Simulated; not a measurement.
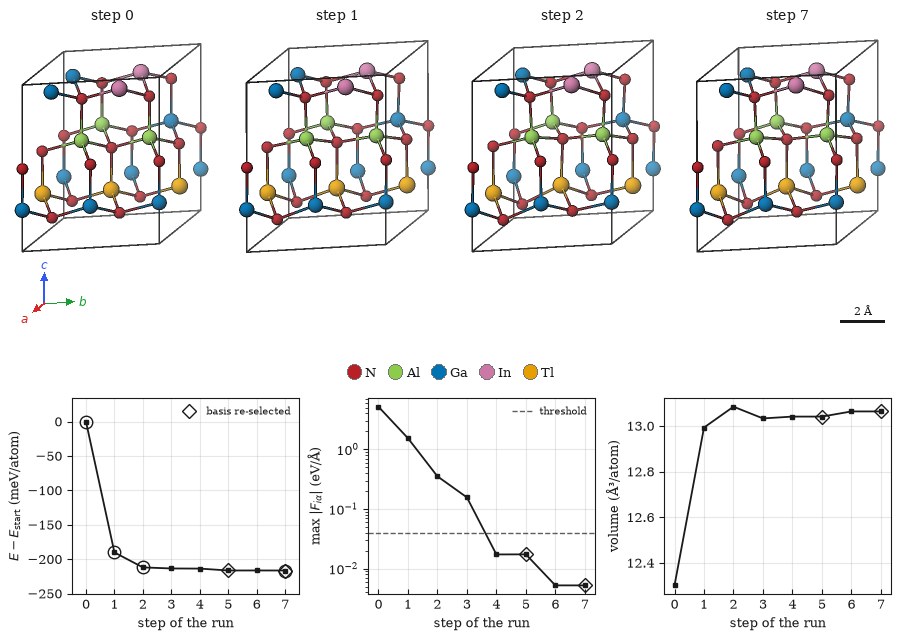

Frames of a relaxation of a crystal of Al3Tl2In2Ga5N12 (a generated structure, set up in P1) (coarse preliminary run), marked on the history of the run. A ball-and-stick model of the cell of the calculation (origin shifted), seen slightly off an axis.

Case: elements placed on the zinc blende lattice with like neighbours.

Theory: DFT PBE, scalar-relativistic, plane waves, PAW. Settings: plane-wave cutoff 420 eV; k-point mesh 2 × 2 × 2; occupations gaussian; smearing width 0.1 eV; mesh shifted by (0.5, 0.5, 0.5); no spin polarisation; cell and atoms relaxed; force threshold 0.04 eV/Å; at most 50 steps.

Describe the path.

Answer. Over 5 accepted moves (7 points after the start) the energy falls by 216 meV per atom. The largest force component goes from 5.2 to 0.0052 eV/Å. The pressure goes from 16.49 to 0.02 GPa. The SCF was repeated twice at an unchanged geometry on a basis and grid sized afresh for the cell, which shifted the energy by 2.7 meV per atom at most. The atom that moves furthest relative to the cell is an N atom (0.33 Å along +c). Largest moves by element: N 0.33 Å, Tl 0.14 Å, Al 0.11 Å, Ga 0.10 Å, In 0.09 Å. Cell: a 6.529 → 6.645 Å (+1.8 %), b 6.529 → 6.627 Å (+1.5 %), c 7.997 → 8.183 Å (+2.3 %), α 90.0° → 90.2°, β 90.0° → 89.7°, γ 120.0° → 119.5°. Volume +6.2 %. Some distances before and after: N–Tl 1.954 → 2.209 Å, N–Tl 2.014 → 2.256 Å, N–Tl 1.985 → 2.216 Å, N–Tl 1.972 → 2.187 Å. Bond angles that change, for instance: Tl–N–Tl 108.3° → 94.2°, Ga–N–Ga 109.7° → 121.5°, N–Tl–N 108.2° → 96.8°. The space group stays P1 (No. 1). From step 0 to 1: an N atom moves most (0.20 Å), volume +5.6 %, energy −190 meV per atom. From step 1 to 2: an N atom moves most (0.16 Å), volume +0.7 %, energy −21.8 meV per atom. From step 2 to 7: a Tl atom moves most (0.06 Å), volume −0.2 %, energy −4.5 meV per atom.

Timing: the PBE cell relaxation behind this (24 atoms in its input) needed 60 s of wall time on 4 threads of Arm Neoverse V1, with a peak memory of 1 GiB. Command: `dft run input.yaml --threads 4 --pin off --max-ram 9216MiB --backend cpu --events-out ev --progress --plain --runs-dir out`. The host was shared, so the time is rough. The program was a development build.
